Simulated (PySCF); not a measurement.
```xyz
9
charge 0, multiplicity 1
Si   -1.2802    0.2844   -0.3183
Si    0.1652   -1.4538    0.3142
H    -1.2534    0.4046   -1.8060
H    -2.6713   -0.0118    0.1055
O    -0.8944    1.7194    0.4077
H     0.1028   -1.7036    1.7797
H    -0.1975   -2.7075   -0.4030
H     1.5709   -1.1046   -0.0382
H    -0.0173    2.0727    0.2540
```

What structure does this define?

Formula H₆OSi₂. This geometry has C1 symmetry. Coordination: 2 Si tetrahedral; 1 O bent.

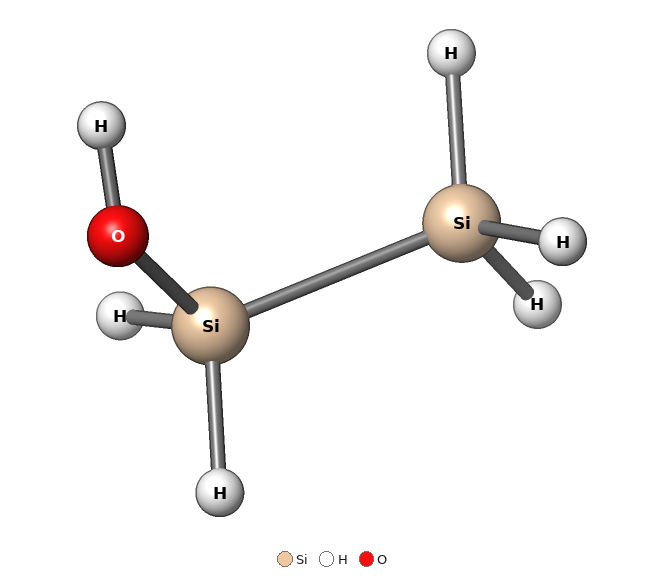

Source: calculation with PySCF.

The PBE0-D4/def2-TZVP vibrational analysis behind this (9 atoms in its input) took 4.2 min on 4 threads of Intel Xeon at 2.5 GHz. The host was shared with other jobs, which can slow a run.
